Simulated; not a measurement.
# LiHgBr3 (built on the sites of a database entry of CsHgF3): cost and accuracy of phonon frequencies, part 3 of 3

Which level is worth its cost for the vibrations of LiHgBr3 (built on the sites of a database entry of CsHgF3)?

DFT PBEsol, scalar-relativistic, plane waves, PAW (the session's first sound run).

So far, final volume (Å³): step 2 (rough relaxation, PBEsol, PAW) 162; step 6 (relaxation at the next level, cutoff 420 eV, level LDA, PAW) 156; step 8 (relaxation at the next level, cutoff 420 eV, level PBE, PAW) 173; step 10 (relaxation at the next level, cutoff 500 eV, level r2SCAN, PAW) 169.

The structure was built from a prototype and need not be the compound's stable phase.

**12. Relaxation at the next level, cutoff 1170 eV, level PBE, JTH PAW (continued)**

Level of this step: DFT PBE, scalar-relativistic, plane waves, JTH PAW.

Step by step:

```
step  energy less that of the first step (eV)  largest force component (eV/Å)  pressure (GPa)  volume (Å³)
   1                                   0.0000                          0.0000            1.83       162.68
   2                                  -0.0565                          0.0000            0.16       172.27
   3                                  -0.0571                          0.0000            0.02       173.26
   4                                  -0.0571                          0.0000            0.00       173.40
  5*                                  -0.0574                          0.0000            0.00       173.40
```

Relaxation steps marked * repeat the geometry before them on a plane-wave basis chosen anew for their cell, so energy and pressure can jump there.

Forces are held to the 48 operations that the run works with; a distortion that breaks them can't arise in this run.

```
conventional cell, symmetrised  before  after  change
                         a (Å)   5.459  5.576  +2.2 %
                         b (Å)   5.459  5.576  +2.2 %
                         c (Å)   5.459  5.576  +2.2 %
              volume (Å³/atom)   32.54  34.68  +6.6 %
```

The volume is 34.68 Å³/atom, +6.6 % against the base level.

**13. Phonons at this level, cutoff 1170 eV, level PBE, JTH PAW**

Phonons at this level's own cell.

File input.yaml:

```yaml
crystal:
  lattice:
    - [5.5763922211, 0.0, 0.0]
    - [0.0, 5.5763922211, 0.0]
    - [0.0, 0.0, 5.5763922211]
  atoms:
    - { symbol: Li, position: [0.0, 0.0, 0.0] }
    - { symbol: Hg, position: [0.5, 0.5, 0.5] }
    - { symbol: Br, position: [0.0, 0.5, 0.5] }
    - { symbol: Br, position: [0.5, 0.0, 0.5] }
    - { symbol: Br, position: [0.5, 0.5, 0.0] }
kpoints:
  mp_grid: { grid: [8, 8, 8] }
hamiltonian:
  xc: pbe
  pseudopotentials: { kind: paw, source: jth }
scf:
  occupations: { method: methfessel_paxton, width: 0.2 }
output:
  eigenvalues: true
phonons:
  method: dfpt
```

The run is started by

```console
$ dft run input.yaml --threads 8 --pin off --max-ram 14336MiB --backend cpu --events-out ev --progress --plain --runs-dir out
```

Numbers of over 12 decimals in the logs are rounded to 6 here.

Output:

```text
[...]
Crystal: 5 atoms, lattice volume = 173.404 Å³
Basis set: ecut = 1170 eV, 15659 PW (Γ), exchange–correlation on 160×160×160 points (8 copies of the dense FFT grid, shifted against one another)
Bands: 23, of which v1, the nominal top of the filled ones, is band 18 counted from 1 (17 counted from 0)
Symmetry: 48 space group operations
k-points: 125 of 512 (irreducible under 8 space group operations)
[...]
k-point 1: bands = [... 14 lower, 0.7103, 0.7103, 0.8281, 0.8281, 1.4902, 4.6683, 8.0261, 8.4754, ... 1 higher]
  k-point 2: bands = [... 14 lower, 0.6778, 0.6778, 0.8121, 0.8121, 2.5372, 5.0353, 7.4124, 8.1985, ... 1 higher]
  k-point 124: bands = [... 14 lower, 1.3285, 1.3285, 1.9883, 1.9883, 5.2459, 6.8847, 6.8847, 6.8847, ... 1 higher]
[...]
ASR residual: 5.304e-5 → 0.000e0 eV/Å²; symmetrization residual: 1.403e-6 eV/Å²
  ASR residual per site (eV/Å²): 1.39e-7 5.30e-5 4.08e-5 4.08e-5 4.08e-5
[...]
[key lines of the parts left out:]
SCF converged after 11 iterations
Free energy (F): -19501.328977 eV
Fermi energy:    1.908092 eV
```

The job ended after 4.1 min (8 threads of Arm Neoverse N1, shared host; peak memory 6.1 GiB).

Patterns of degenerate modes are one choice out of their space. The modes at Γ (shares of kinetic energy by element, %) (negative means imaginary):

```
mode  frequency (cm⁻¹)  symmetry  Li %  Hg %  Br %
   1            -168.1       T1u    94     0     5
   2            -168.1       T1u    94     0     5
   3            -168.1       T1u    94     0     5
   4             -33.0       T2u     0     0   100
   5             -33.0       T2u     0     0   100
   6             -33.0       T2u     0     0   100
   7               0.0  acoustic     2    45    54
   8               0.0  acoustic     2    45    54
   9               0.0  acoustic     2    45    54
  10              35.6       T1u     4    41    55
  11              35.6       T1u     4    41    55
  12              35.6       T1u     4    41    55
  13             150.6       T1u     0    14    86
  14             150.6       T1u     0    14    86
  15             150.6       T1u     0    14    86
```

The highest optical mode at the zone centre (no LO-TO term) is 150.6 cm⁻¹, -18.3 cm⁻¹ against the base run, at a volume +6.6 % from the base. Acoustic zeros apart, the lowest mode solved is imaginary, 168.1i cm⁻¹, so the energy falls along it.

**14. Side by side**

Times are for 8 threads of Arm Neoverse N1, shared host. The series side by side:

```
no.         level  highest optical mode at the zone centre (no LO-TO term) (cm⁻¹)  volume per atom (Å³)  lowest optical zone-centre mode (cm⁻¹)     time  memory (GiB)
  1   PBEsol, PAW                                                           168.9                 32.54                                  -170.3     60 s           1.9
  2      LDA, PAW                                                           182.2                 31.28                                  -173.2     57 s           1.8
  3      PBE, PAW                                                           150.0                 34.64                                  -168.1     61 s           2.0
  4   r2SCAN, PAW                                                           158.4                 33.74                                  -161.5   11 min            11
  5  PBE, JTH PAW                                                           150.6                 34.68                                  -168.1  4.1 min           6.1
```

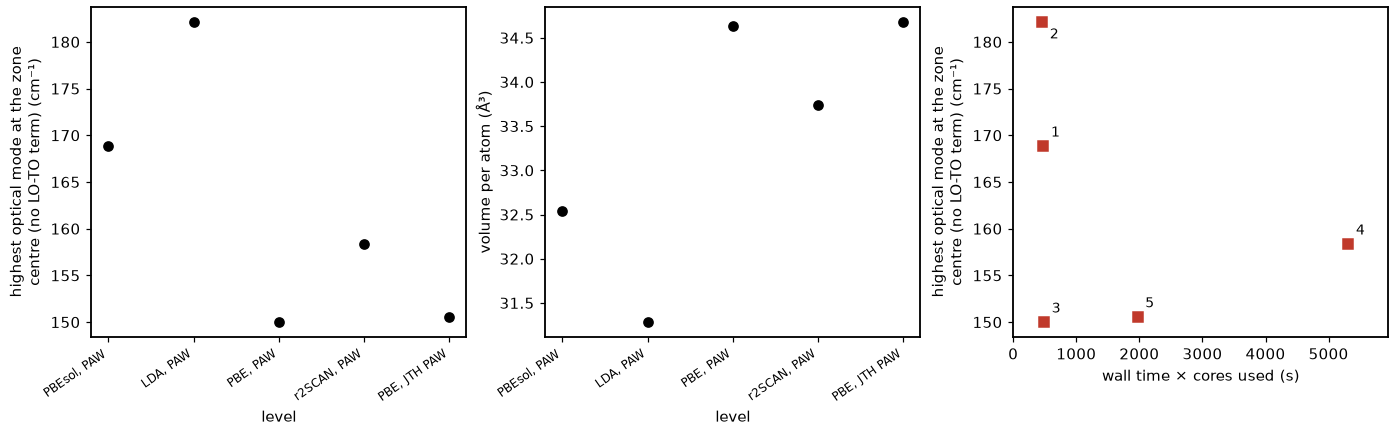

The series as plots; the last panel sets the first result against cost, with the runs numbered as in the table.

**15. Summary of results**

```yaml
highest_optical_mode_at_the_zone_centre_no_lo_to_term_pbesol_paw: 169 cm⁻¹
highest_optical_mode_at_the_zone_centre_no_lo_to_term_lda_paw: 182 cm⁻¹
highest_optical_mode_at_the_zone_centre_no_lo_to_term_pbe_paw: 150 cm⁻¹
highest_optical_mode_at_the_zone_centre_no_lo_to_term_r2scan_paw: 158 cm⁻¹
highest_optical_mode_at_the_zone_centre_no_lo_to_term_pbe_jth_paw: 151 cm⁻¹
```

No cheaper rung comes within 2 % of the dearest one (r2SCAN, PAW, 158 cm⁻¹) in this frequency. Cost alone does not say which rung is right; that takes a measurement or a higher method. Across the rungs the highest optical mode at the zone centre (no LO-TO term) spans 150 cm⁻¹ (PBE, PAW) to 182 cm⁻¹ (LDA, PAW), a spread of 19.0 % of the base value, while the cell spans 31.28 (LDA, PAW) to 34.68 Å³/atom (PBE, JTH PAW). The structure has imaginary modes at every level. The phonon runs cost from 7 min (LDA, PAW) to 86 min (r2SCAN, PAW) of CPU time. The lowest optical mode at Γ spans -173 cm⁻¹ (LDA, PAW) to -161 cm⁻¹ (r2SCAN, PAW) (negative means imaginary). With no gap, or one that is small against the smearing, the frequencies hang on the k mesh and the smearing, most of all near Kohn anomalies. Spin-orbit coupling is left out, which can matter for the heavy elements here. The starting cell was built on a prototype and not taken from a measurement, so the phase need not exist. These are harmonic frequencies at zero temperature: anharmonic shifts, linewidths and thermal expansion are left out.

[Logs are printed without paths, hosts, clocks, repeated set-up lines and the standing remarks that a program may print on its own settings, such as how far it seeks lower states.]

[Hosts, paths, dates, database ids (printed as entryN), source tags and the programs' standing remarks are cut or masked in the printed files.]
